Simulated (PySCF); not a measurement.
C₅H₆OS (SMILES OCc1cccs1)

Input file:

```
{"job": {"kind": "nmr", "xc": "PBE0", "basis": "pcSseg-1", "pop": false}, "charge": 0, "multiplicity": 1}
O     -2.481400    -0.432800    -0.654900
C     -1.772800     0.334700     0.294800
C     -0.295000     0.115200     0.224500
C      0.610300     0.719500    -0.591100
C      1.923300     0.222800    -0.427600
C      1.997500    -0.757400     0.506400
S      0.466100    -1.095500     1.209100
H     -2.288600    -1.365900    -0.506900
H     -2.004100     1.375400     0.054000
H     -2.134100     0.115800     1.309900
H      0.346000     1.495300    -1.286800
H      2.771800     0.583100    -0.980900
H      2.856500    -1.309700     0.831800
```

Launched as:

```sh
OMP_NUM_THREADS=1 python probes_run.py task.json out
```

Geometry: GFN2-xTB, NEB image 0 of 0 to 8.

These are results of PBE0/pcSseg-1, SCF density, gas phase, non-relativistic (PySCF 2.14.0), not measurements.

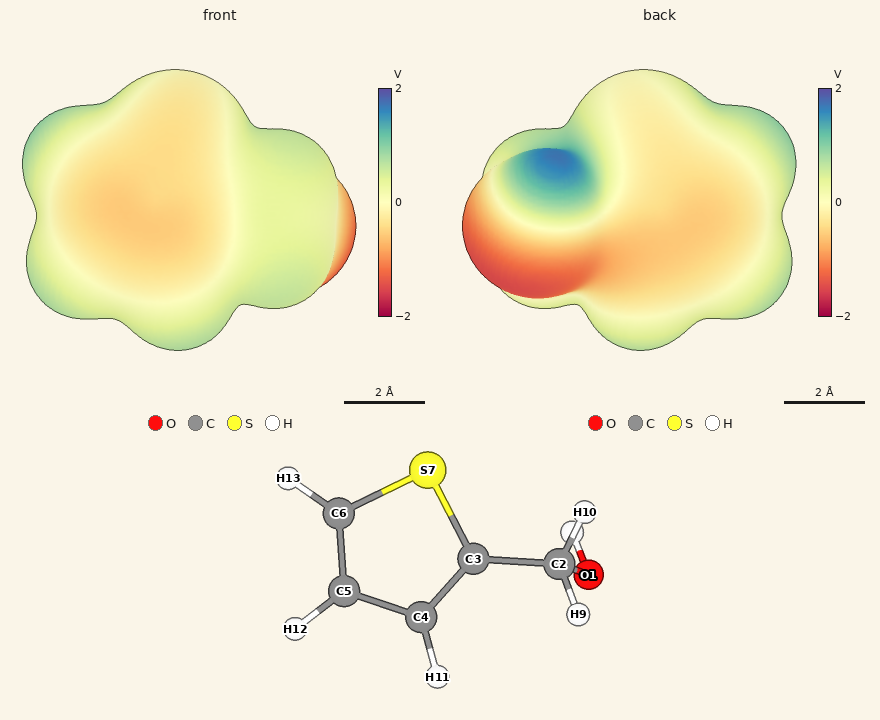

Figure 1. The electrostatic potential painted on the density surface at 0.001 e/bohr³, seen from the front and from behind; red is negative and blue positive. The bare structure is drawn below in the same view.

Question: Describe the electrostatic potential map.

Answer: The most negative region (about −1.5 V) lies over O1, the most positive (about +1.6 V) over H8. O1 is a likely acceptor of a hydrogen bond.

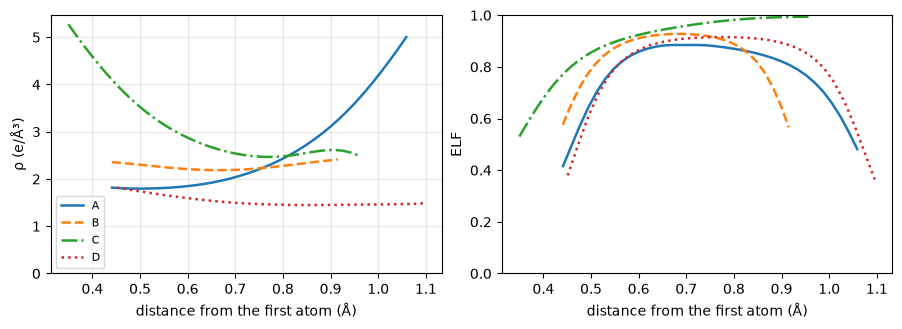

Figure 2. Total electron density and ELF along straight lines between neighbouring atoms. The curves leave out the atomic cores.

Question: Which curve belongs to which contact (C–C, C–O, C–S and O–H)? The first atom named is at distance zero.

Answer: Curve A: C–O (1.41 Å): the density is about 2.1 e/Å³ at the midpoint, with its minimum of 1.8 e/Å³ about 0.5 Å from C; the ELF peaks at about 0.90 between the atoms: a polar covalent bond. Curve B: C–C (1.36 Å): ρ is about 2.2 e/Å³ halfway; the ELF peaks at about 0.95 between the atoms (a covalent bond). Curve C: O–H (0.96 Å): ρ is about 3.7 e/Å³ halfway; the ELF climbs to about 1 towards the hydrogen, as it does in any bond to H; an ordinary covalent bond to hydrogen. Curve D: C–S (1.72 Å): the density is about 1.4 e/Å³ at the midpoint; the ELF peaks at about 0.90 between the atoms, as expected for a covalent bond.

The PBE0/pcSseg-1 NMR shielding run behind this (13 atoms in its input) took 15 s of wall time on one thread of Arm Neoverse V2, with a peak memory of 0.72 GiB. The host was shared, so the time is rough.
